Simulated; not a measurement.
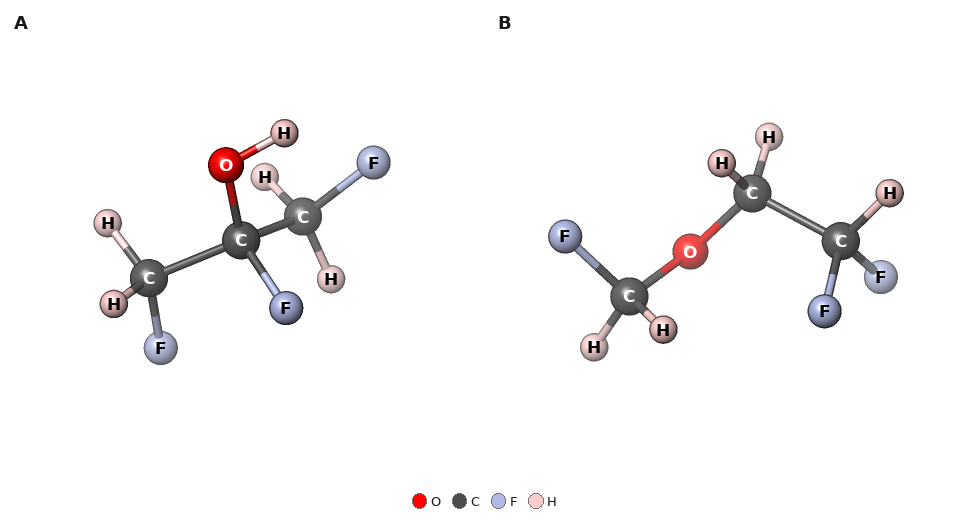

Atoms fade into the background with distance from the viewer. Computed geometry: PBE-D4/def2-SVP optimisation. No frequency run is at hand to confirm it as a minimum.

Q: Can A be turned into B by a rotation alone?

A: No. They are constitutional isomers of C3H5F3O: A is OC(F)(CF)CF, B is FCOCC(F)F

Timing: of two timed runs behind this (inputs of 12 atoms), the shorter took 9.5 s of wall time and the longer 19 s, on 4 threads of Arm Neoverse V2. The hosts were shared, and the program was a development build.
